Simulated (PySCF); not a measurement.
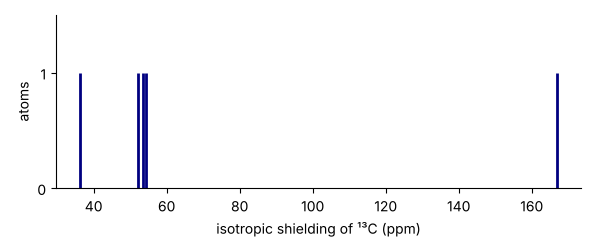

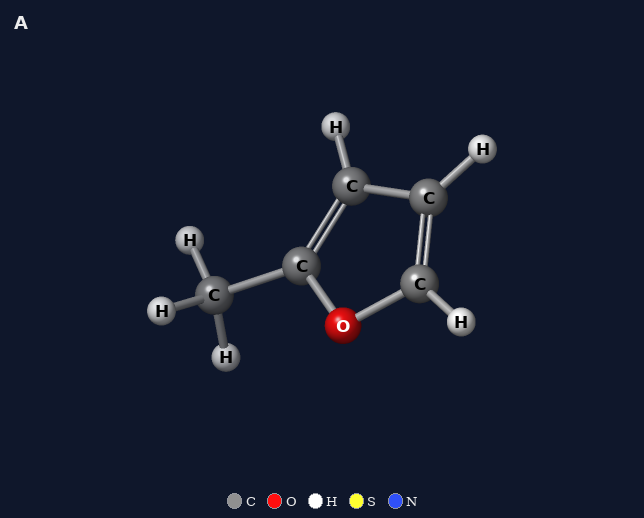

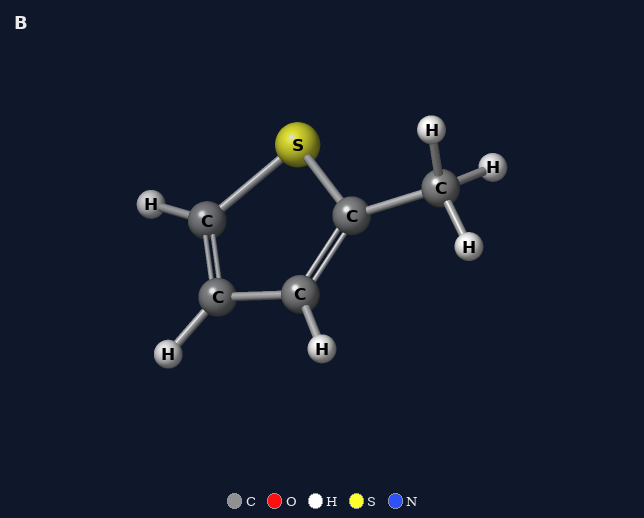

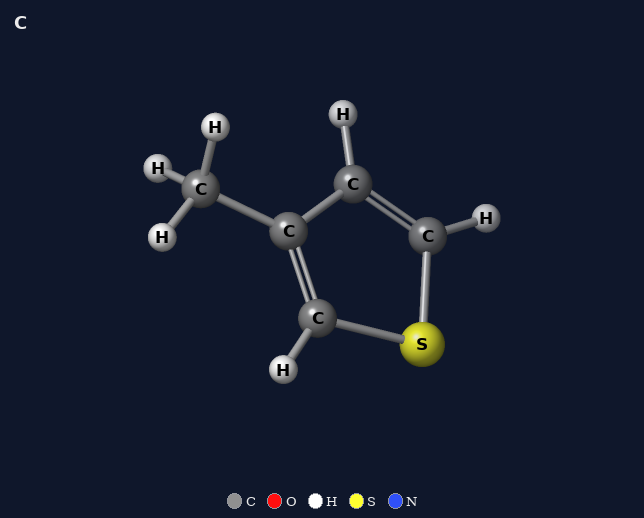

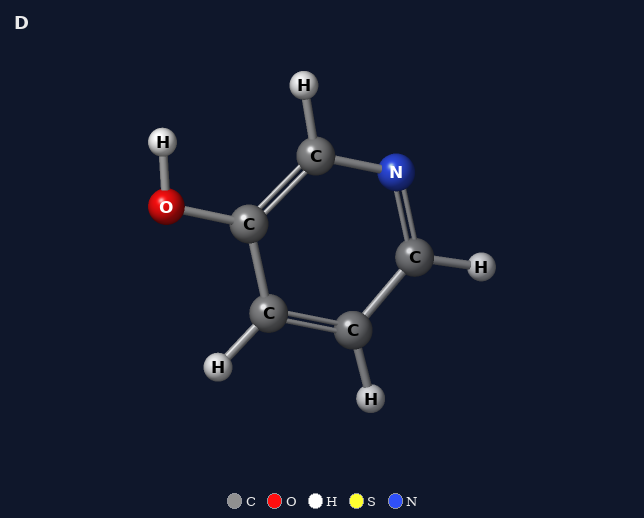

The sticks are computed shieldings of one of the molecules, for one fixed geometry (PBE0-D3(BJ)/def2-SVP) with near-equal lines merged to their mean. Low shielding means a high chemical shift. Method: GIAO PBE0/pcSseg-1 NMR shielding, non-relativistic, gas phase (PySCF 2.14.0).

Which molecule gives this pattern?

Answer. B, `Cc1cccs1`. Its 5 C atoms give lines at 36.2, 52.3, 53.4, 54.3, 167.0 ppm.

Time and hardware: 4 timed runs behind this (PBE0/pcSseg-1 NMR shielding; inputs of 12 atoms) took 8.7 to 14 s of wall time each, on one thread of Intel Xeon at 2.3 GHz (where recorded). Some hosts were shared, so the times are rough.
